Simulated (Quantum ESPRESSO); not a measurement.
# ErO: projected density-of-states run (part 1 of 2)

System: ErO (2 atoms in the cell).
Method: Kohn-Sham DFT of a periodic cell, LDA, DFT+U, SSSP 1.3 efficiency PBE, spin-polarised (Quantum ESPRESSO 7.5).

The structure was built on a prototype by a generator; it need not be a known phase.

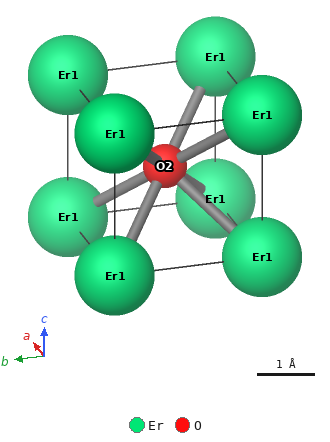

*The input geometry (ball-and-stick view of the cell of the calculation, seen at an oblique angle; atoms are numbered from 1 in the order of the input).*

Near neighbours in the crystal (not all of them lie inside the picture): Er has 8 O at 2.38 Å; O has 8 Er at 2.38 Å.

The input
```
&CONTROL
  calculation = 'scf'
  prefix = 'pwscf'
  outdir = './tmp'
  pseudo_dir = './pseudo'
  tprnfor = .true.
  tstress = .true.
  disk_io = 'low'
/
&SYSTEM
  ibrav = 0
  nat = 2
  ntyp = 2
  ecutwfc = 55
  ecutrho = 440
  nbnd = 24
  input_dft = 'pz'
  occupations = 'smearing'
  smearing = 'gaussian'
  degauss = 0.00367493
  nspin = 2
  starting_magnetization(1) = 0.1364
  starting_magnetization(2) = 0
/
&ELECTRONS
  conv_thr = 8d-08
  electron_maxstep = 120
  mixing_beta = 0.3
  mixing_ndim = 12
/
ATOMIC_SPECIES
Er   167.2590 Er.paw.z_22.atompaw.wentzcovitch.v1.2.upf
O     15.9990 O.pbe-n-kjpaw_psl.0.1.UPF
CELL_PARAMETERS angstrom
   2.7442915000    0.0000000000    0.0000000000
   0.0000000000    2.7442915000    0.0000000000
   0.0000000000    0.0000000000    2.7442915000
ATOMIC_POSITIONS crystal
Er     0.0000000000    0.0000000000    0.0000000000
O      0.5000000000    0.5000000000    0.5000000000
K_POINTS automatic
3 3 3 0 0 0
HUBBARD {ortho-atomic}
U Er-4f 3.0
```

File pp_density.in
```
&INPUTPP
  prefix = 'pwscf'
  outdir = './tmp'
  filplot = 'density.dat'
  plot_num = 0
/
&PLOT
  nfile = 1
  filepp(1) = 'density.dat'
  iflag = 3
  output_format = 6
  fileout = 'density.cube'
/
```

File pp_potential.in
```
&INPUTPP
  prefix = 'pwscf'
  outdir = './tmp'
  filplot = 'potential.dat'
  plot_num = 11
/
&PLOT
  nfile = 1
  filepp(1) = 'potential.dat'
  iflag = 3
  output_format = 6
  fileout = 'potential.cube'
/
```

File pp_spin.in
```
&INPUTPP
  prefix = 'pwscf'
  outdir = './tmp'
  filplot = 'spin.dat'
  plot_num = 6
/
&PLOT
  nfile = 1
  filepp(1) = 'spin.dat'
  iflag = 3
  output_format = 6
  fileout = 'spin.cube'
/
```

File nscf.in
```
&CONTROL
  calculation = 'nscf'
  prefix = 'pwscf'
  outdir = './tmp'
  pseudo_dir = './pseudo'
  disk_io = 'low'
/
&SYSTEM
  ibrav = 0
  nat = 2
  ntyp = 2
  ecutwfc = 55
  ecutrho = 440
  nbnd = 24
  input_dft = 'pz'
  occupations = 'tetrahedra_opt'
  nspin = 2
  starting_magnetization(1) = 0.1364
  starting_magnetization(2) = 0
/
&ELECTRONS
  conv_thr = 1d-08
  electron_maxstep = 120
  mixing_beta = 0.3
  mixing_ndim = 12
/
ATOMIC_SPECIES
Er   167.2590 Er.paw.z_22.atompaw.wentzcovitch.v1.2.upf
O     15.9990 O.pbe-n-kjpaw_psl.0.1.UPF
CELL_PARAMETERS angstrom
   2.7442915000    0.0000000000    0.0000000000
   0.0000000000    2.7442915000    0.0000000000
   0.0000000000    0.0000000000    2.7442915000
ATOMIC_POSITIONS crystal
Er     0.0000000000    0.0000000000    0.0000000000
O      0.5000000000    0.5000000000    0.5000000000
K_POINTS automatic
5 5 5 0 0 0
HUBBARD {ortho-atomic}
U Er-4f 3.0
```

File projwfc.in
```
&PROJWFC
  prefix = 'pwscf'
  outdir = './tmp'
  filpdos = 'p'
  Emin = 9
  Emax = 34
  DeltaE = 0.05
/
```

Launch command:
```bash
OMP_NUM_THREADS=1 pw.x -in pw.in > pw.out
OMP_NUM_THREADS=1 pp.x -in pp_density.in > pp_density.out
OMP_NUM_THREADS=1 pp.x -in pp_potential.in > pp_potential.out
OMP_NUM_THREADS=1 pp.x -in pp_spin.in > pp_spin.out
OMP_NUM_THREADS=1 pw.x -in nscf.in > nscf.out
OMP_NUM_THREADS=1 projwfc.x -in projwfc.in > projwfc.out
```

Output
```
This program is part of the open-source Quantum ESPRESSO suite
     for quantum simulation of materials; please cite
         "P. Giannozzi et al., J. Phys.:Condens. Matter 21 395502 (2009);
         "P. Giannozzi et al., J. Phys.:Condens. Matter 29 465901 (2017);
         "P. Giannozzi et al., J. Chem. Phys. 152 154105 (2020);
          URL
     in publications or presentations arising from this work. More details at

     file Er.paw.z_22.atompaw.wentzcovitch.v1.2.upf: wavefunction(s)  6S 0P 5D 0D 4F 0F renormalized
     file O.pbe-n-kjpaw_psl.0.1.UPF: wavefunction(s)  2P renormalized

     IMPORTANT: XC functional enforced from input :
     Exchange-correlation= PZ
                           (   1   1   0   0   0   0   0)
     Any further DFT definition will be discarded
     Please, verify this is what you really want

     Message from routine setup:
     using ibrav=0 with symmetry is DISCOURAGED, use correct ibrav instead

     G-vector sticks info
     --------------------
     sticks:   dense  smooth     PW     G-vecs:    dense   smooth      PW
     Sum         949     481    137                21823     7689    1237

     Using Slab Decomposition

     bravais-lattice index     =            0
     lattice parameter (alat)  =       5.1860  a.u.
     unit-cell volume          =     139.4721 (a.u.)^3
     number of atoms/cell      =            2
     number of atomic types    =            2
     number of electrons       =        28.00
     number of Kohn-Sham states=           24
     kinetic-energy cutoff     =      55.0000  Ry
     charge density cutoff     =     440.0000  Ry
     scf convergence threshold =      8.0E-08
     mixing beta               =       0.3000
     number of iterations used =           12  plain     mixing
     Exchange-correlation= PZ
                           (   1   1   0   0   0   0   0)
     Hubbard projectors: ortho-atomic
     Hubbard parameters of DFT+U (Dudarev formulation) in eV:
     U(Er-4f) =  3.0000

     Internal variables: lda_plus_u =T, lda_plus_u_kind = 0

     Internal variables: orbital_resolved =F, hub_pot_fix =F, apply_U = F

     celldm(1)=   5.185959  celldm(2)=   0.000000  celldm(3)=   0.000000
     celldm(4)=   0.000000  celldm(5)=   0.000000  celldm(6)=   0.000000

     crystal axes: (cart. coord. in units of alat)
               a(1) = (   1.000000   0.000000   0.000000 )
               a(2) = (   0.000000   1.000000   0.000000 )
               a(3) = (   0.000000   0.000000   1.000000 )

     reciprocal axes: (cart. coord. in units 2 pi/alat)
               b(1) = (  1.000000  0.000000  0.000000 )
               b(2) = (  0.000000  1.000000  0.000000 )
               b(3) = (  0.000000  0.000000  1.000000 )

     PseudoPot. # 1 for Er read from file:
     Er.paw.z_22.atompaw.wentzcovitch.v1.2.upf
     Pseudo is Projector augmented-wave + core cor, Zval = 22.0
     Generated using ATOMPAW code
     Shape of augmentation charge: BESSEL
     Using radial grid of 1114 points,  8 beta functions with:
                l(1) =   0
                l(2) =   0
                l(3) =   1
                l(4) =   1
                l(5) =   2
                l(6) =   2
                l(7) =   3
                l(8) =   3
     Q(r) pseudized with 0 coefficients

     PseudoPot. # 2 for O  read from file:
     O.pbe-n-kjpaw_psl.0.1.UPF
     Pseudo is Projector augmented-wave + core cor, Zval =  6.0
     Generated using "atomic" code by A. Dal Corso  v.5.0.99 svn rev. 10869
     Shape of augmentation charge: BESSEL
     Using radial grid of 1095 points,  4 beta functions with:
                l(1) =   0
                l(2) =   0
                l(3) =   1
                l(4) =   1
     Q(r) pseudized with 0 coefficients

     atomic species   valence    mass     pseudopotential
     Er               22.00   167.25900     Er( 1.00)
     O                 6.00    15.99900     O ( 1.00)

     Starting magnetic structure
     atomic species   magnetization
     Er              0.136
     O               0.000

     48 Sym. Ops., with inversion, found

   Cartesian axes

     site n.     atom                  positions (alat units)
         1        Er     tau(   1) = (   0.0000000   0.0000000   0.0000000  )
         2        O      tau(   2) = (   0.5000000   0.5000000   0.5000000  )

     number of k points=     4  Gaussian smearing, width (Ry)=  0.0037
                       cart. coord. in units 2pi/alat
        k(    1) = (   0.0000000   0.0000000   0.0000000), wk =   0.0370370
        k(    2) = (   0.0000000   0.0000000   0.3333333), wk =   0.2222222
        k(    3) = (   0.0000000   0.3333333   0.3333333), wk =   0.4444444
        k(    4) = (   0.3333333   0.3333333   0.3333333), wk =   0.2962963

     Dense  grid:    21823 G-vectors     FFT dimensions: (  36,  36,  36)

     Smooth grid:     7689 G-vectors     FFT dimensions: (  25,  25,  25)

     Generating pointlists ...
     new r_m :   0.3572 (alat units)  1.8526 (a.u.) for type    1
     new r_m :   0.3572 (alat units)  1.8526 (a.u.) for type    2

     Initial potential from superposition of free atoms

     starting charge      27.9958, renormalised to      28.0000

     STARTING HUBBARD OCCUPATIONS:

     =================== HUBBARD OCCUPATIONS ===================
     ------------------------ ATOM    1 ------------------------
     Tr[ns(  1)] (up, down, total) =   7.00000  4.00000 11.00000
     Atomic magnetic moment for atom   1 =   3.00000
     SPIN  1
     eigenvalues:
       1.000  1.000  1.000  1.000  1.000  1.000  1.000
     eigenvectors (columns):
       1.000  0.000  0.000  0.000  0.000  0.000  0.000
       0.000  1.000  0.000  0.000  0.000  0.000  0.000
       0.000  0.000  1.000  0.000  0.000  0.000  0.000
       0.000  0.000  0.000  1.000  0.000  0.000  0.000
       0.000  0.000  0.000  0.000  1.000  0.000  0.000
       0.000  0.000  0.000  0.000  0.000  1.000  0.000
       0.000  0.000  0.000  0.000  0.000  0.000  1.000
     occupation matrix ns (before diag.):
       1.000  0.000  0.000  0.000  0.000  0.000  0.000
       0.000  1.000  0.000  0.000  0.000  0.000  0.000
       0.000  0.000  1.000  0.000  0.000  0.000  0.000
       0.000  0.000  0.000  1.000  0.000  0.000  0.000
       0.000  0.000  0.000  0.000  1.000  0.000  0.000
       0.000  0.000  0.000  0.000  0.000  1.000  0.000
       0.000  0.000  0.000  0.000  0.000  0.000  1.000
     SPIN  2
     eigenvalues:
       0.571  0.571  0.571  0.571  0.571  0.571  0.571
     eigenvectors (columns):
       1.000  0.000  0.000  0.000  0.000  0.000  0.000
       0.000  1.000  0.000  0.000  0.000  0.000  0.000
       0.000  0.000  1.000  0.000  0.000  0.000  0.000
       0.000  0.000  0.000  1.000  0.000  0.000  0.000
       0.000  0.000  0.000  0.000  1.000  0.000  0.000
       0.000  0.000  0.000  0.000  0.000  1.000  0.000
       0.000  0.000  0.000  0.000  0.000  0.000  1.000
     occupation matrix ns (before diag.):
       0.571  0.000  0.000  0.000  0.000  0.000  0.000
       0.000  0.571  0.000  0.000  0.000  0.000  0.000
       0.000  0.000  0.571  0.000  0.000  0.000  0.000
       0.000  0.000  0.000  0.571  0.000  0.000  0.000
       0.000  0.000  0.000  0.000  0.571  0.000  0.000
       0.000  0.000  0.000  0.000  0.000  0.571  0.000
       0.000  0.000  0.000  0.000  0.000  0.000  0.571

     Number of occupied Hubbard levels =   11.0000

     Atomic wfc used for Hubbard projectors are orthogonalized

     Starting wfcs are   36 randomized atomic wfcs

     Self-consistent Calculation

     iteration #  1     ecut=    55.00 Ry     beta= 0.30
     Davidson diagonalization with overlap
     ethr =  1.00E-02,  avg # of iterations =  6.0

     =================== HUBBARD OCCUPATIONS ===================
     ------------------------ ATOM    1 ------------------------
     Tr[ns(  1)] (up, down, total) =   6.70521  4.84785 11.55306
     Atomic magnetic moment for atom   1 =   1.85736
     SPIN  1
     eigenvalues:
       0.939  0.946  0.946  0.946  0.976  0.976  0.976
     eigenvectors (columns):
       0.000 -0.019  0.991  0.129  0.000  0.000 -0.000
      -0.000 -0.567  0.019 -0.230  0.479 -0.333 -0.533
       0.000 -0.230 -0.077  0.562  0.037 -0.654  0.442
       0.000  0.000 -0.000 -0.000  0.794  0.370  0.482
       1.000 -0.000  0.000 -0.000 -0.000 -0.000 -0.000
       0.000  0.732 -0.025  0.297  0.371 -0.258 -0.413
       0.000 -0.297 -0.100  0.726 -0.029  0.507 -0.342
     occupation matrix ns (before diag.):
       0.946  0.000  0.000  0.000 -0.000  0.000  0.000
       0.000  0.965 -0.000 -0.000  0.000  0.015 -0.000
       0.000 -0.000  0.965  0.000 -0.000  0.000 -0.015
       0.000 -0.000  0.000  0.976 -0.000 -0.000  0.000
      -0.000  0.000 -0.000 -0.000  0.939 -0.000 -0.000
       0.000  0.015  0.000 -0.000 -0.000  0.957  0.000
       0.000 -0.000 -0.015  0.000 -0.000  0.000  0.957
     SPIN  2
     eigenvalues:
       0.261  0.706  0.706  0.706  0.823  0.823  0.823
     eigenvectors (columns):
      -0.000 -0.561  0.827  0.048  0.000 -0.000  0.000
      -0.000 -0.489 -0.322 -0.179  0.713  0.105 -0.325
       0.000 -0.132 -0.124  0.585 -0.147  0.773 -0.073
       0.000  0.000  0.000 -0.000  0.390  0.159  0.907
       1.000 -0.000 -0.000 -0.000 -0.000 -0.000 -0.000
       0.000  0.632  0.415  0.231  0.552  0.081 -0.251
       0.000 -0.171 -0.160  0.755  0.114 -0.599  0.056
     occupation matrix ns (before diag.):
       0.706  0.000 -0.000  0.000  0.000  0.000  0.000
       0.000  0.779 -0.000 -0.000  0.000  0.057 -0.000
      -0.000 -0.000  0.779  0.000 -0.000  0.000 -0.057
       0.000 -0.000  0.000  0.823 -0.000 -0.000  0.000
       0.000  0.000 -0.000 -0.000  0.261 -0.000 -0.000
       0.000  0.057  0.000 -0.000 -0.000  0.750  0.000
       0.000 -0.000 -0.057  0.000 -0.000  0.000  0.750

     Number of occupied Hubbard levels =   11.5531

     Threshold (ethr) on eigenvalues was too large:
     Diagonalizing with lowered threshold

     Davidson diagonalization with overlap
     ethr =  9.12E-04,  avg # of iterations =  1.0

     total energy              =    -910.22072283 Ry
     estimated scf accuracy    <       0.25158306 Ry

     total magnetization       =     2.15 Bohr mag/cell
     absolute magnetization    =     2.15 Bohr mag/cell

     iteration #  2     ecut=    55.00 Ry     beta= 0.30
     Davidson diagonalization with overlap
     ethr =  8.99E-04,  avg # of iterations =  2.0

     total energy              =    -910.31490915 Ry
     estimated scf accuracy    <       0.12670132 Ry

     total magnetization       =     2.59 Bohr mag/cell
     absolute magnetization    =     2.61 Bohr mag/cell

     iteration #  3     ecut=    55.00 Ry     beta= 0.30
     Davidson diagonalization with overlap
     ethr =  4.53E-04,  avg # of iterations =  1.8

     total energy              =    -910.34420918 Ry
     estimated scf accuracy    <       0.04068752 Ry

     total magnetization       =     2.16 Bohr mag/cell
     absolute magnetization    =     2.17 Bohr mag/cell

     iteration #  4     ecut=    55.00 Ry     beta= 0.30
     Davidson diagonalization with overlap
     ethr =  1.45E-04,  avg # of iterations =  1.2

     total energy              =    -910.36795516 Ry
     estimated scf accuracy    <       0.01605402 Ry

     total magnetization       =     2.59 Bohr mag/cell
     absolute magnetization    =     2.59 Bohr mag/cell

     iteration #  5     ecut=    55.00 Ry     beta= 0.30
     Davidson diagonalization with overlap
     c_bands:  1 eigenvalues not converged
     ethr =  5.73E-05,  avg # of iterations =  3.8

     total energy              =    -910.37032951 Ry
     estimated scf accuracy    <       0.01006677 Ry

     total magnetization       =     2.59 Bohr mag/cell
     absolute magnetization    =     2.59 Bohr mag/cell

     iteration #  6     ecut=    55.00 Ry     beta= 0.30
     Davidson diagonalization with overlap
     ethr =  3.60E-05,  avg # of iterations =  4.8

     total energy              =    -910.37059879 Ry
     estimated scf accuracy    <       0.00201826 Ry

     total magnetization       =     2.59 Bohr mag/cell
     absolute magnetization    =     2.59 Bohr mag/cell

     iteration #  7     ecut=    55.00 Ry     beta= 0.30
     Davidson diagonalization with overlap
     ethr =  7.21E-06,  avg # of iterations =  3.9

     total energy              =    -910.37179135 Ry
     estimated scf accuracy    <       0.00902374 Ry

     total magnetization       =     2.59 Bohr mag/cell
     absolute magnetization    =     2.60 Bohr mag/cell

     iteration #  8     ecut=    55.00 Ry     beta= 0.30
     Davidson diagonalization with overlap
     ethr =  7.21E-06,  avg # of iterations =  1.4

     total energy              =    -910.37094380 Ry
     estimated scf accuracy    <       0.00394844 Ry

     total magnetization       =     2.59 Bohr mag/cell
     absolute magnetization    =     2.60 Bohr mag/cell

     iteration #  9     ecut=    55.00 Ry     beta= 0.30
     Davidson diagonalization with overlap
     ethr =  7.21E-06,  avg # of iterations =  2.2

     total energy              =    -910.37116968 Ry
     estimated scf accuracy    <       0.00622459 Ry

     total magnetization       =     2.59 Bohr mag/cell
     absolute magnetization    =     2.59 Bohr mag/cell

     iteration # 10     ecut=    55.00 Ry     beta= 0.30
     Davidson diagonalization with overlap
     ethr =  7.21E-06,  avg # of iterations =  3.2

     total energy              =    -910.37164370 Ry
     estimated scf accuracy    <       0.00098894 Ry

     total magnetization       =     2.59 Bohr mag/cell
     absolute magnetization    =     2.60 Bohr mag/cell
```

Run time: the Quantum ESPRESSO run behind this (2 atoms in its input) needed 33 s of wall time on one thread of Arm Neoverse V2. The host was shared with other jobs, which can slow a run.
